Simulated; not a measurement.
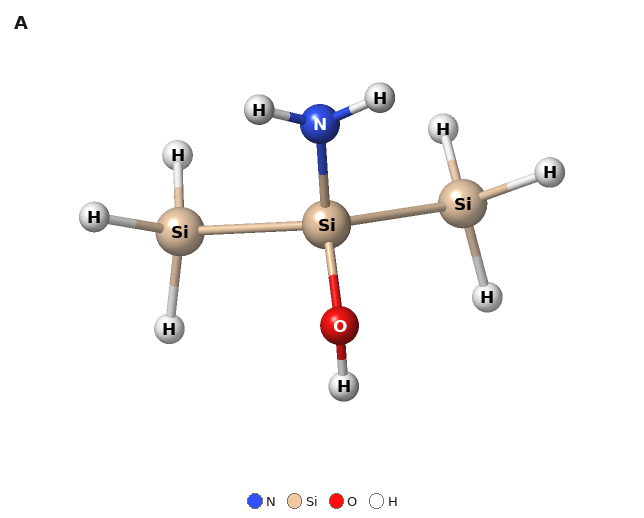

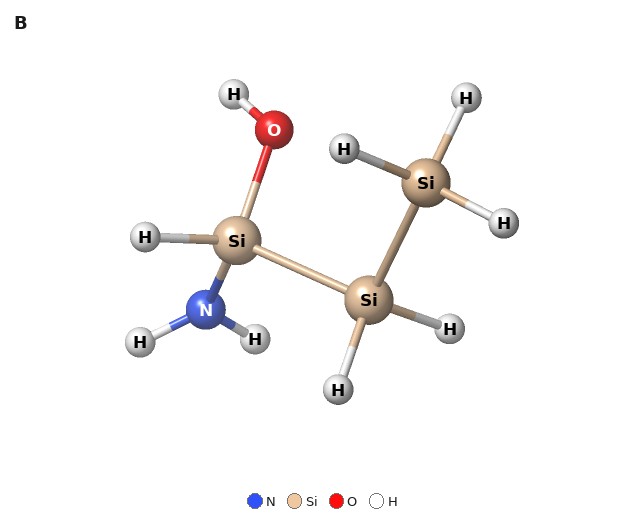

2 stationary structures of one formula. Geometries: PBE0-D4/def2-TZVP. Electronic energies: CCSD(T)/CBS (MP2 limit from def2-TZVPP and def2-QZVPP plus CCSD(T) − MP2), without zero-point energy. No frequency run is at hand to confirm each as a minimum. Each is one conformer, not always the lowest.

Rank them by energy, lowest first.

B is lowest; A lies 3.9 kcal/mol above it. A is `N[Si](O)([SiH3])[SiH3]`, B is `N[Si@H](O)[SiH2][SiH3]`.
